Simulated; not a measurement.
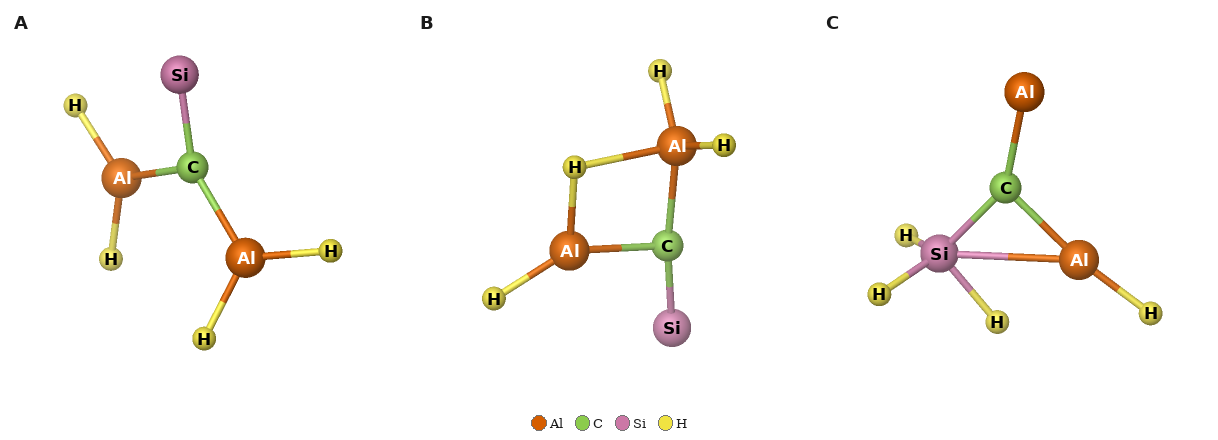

3 stationary structures of one formula. Geometries: PBE-D4/def2-SVP. Electronic energies: PBE-D4/def2-SVP, without zero-point energy. No frequency run is at hand to confirm each as a minimum. Each is one conformer, not always the lowest.

Question: Which structure is the most stable?

Answer: B is lowest (Cs); A lies 3.1 kcal/mol above it (C1), C lies 6.9 kcal/mol above it (Cs).

Cost: 3 timed runs behind this (inputs of 8 atoms) needed 16 to 47 s of wall time each, on 2 threads of Arm Neoverse V1. The hosts were shared, so the times are rough. The program was a development build.
